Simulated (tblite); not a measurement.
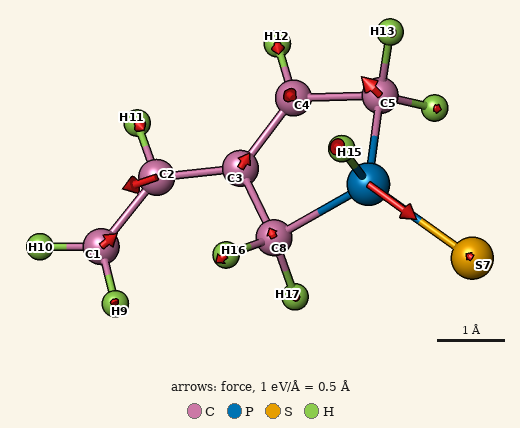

Starting geometry of C₆H₉PS with the computed forces as red arrows. Style: ball-and-stick. Shown at a tilt.

Computed with GFN2-xTB geometry optimisation, gas phase in tblite. 

**What follows when this structure is relaxed?**

It isn't relaxed: the largest force vector, on the P atom, is 1.93 eV/Å. The final displacements have little in common with the starting forces (cosine between the two patterns 0.17). The energy falls by 0.175 eV in 70 geometry steps. An H atom moves most after the best rigid fit: 0.38 Å. Largest moves by element: H 0.38 Å, S 0.32 Å, C 0.09 Å, P 0.03 Å. Among the contacts that change: C–P 1.826 → 1.847 Å, C–C 1.432 → 1.449 Å, P–S 1.945 → 1.928 Å, H–P 1.418 → 1.403 Å. Bond angles that change, for instance: C–P–H 110.0° → 101.1°, S–P–H 109.0° → 116.4°, C–P–S 115.8° → 120.3°. The run took 0.52 s on 1 thread of Arm Neoverse V1, on a shared host.
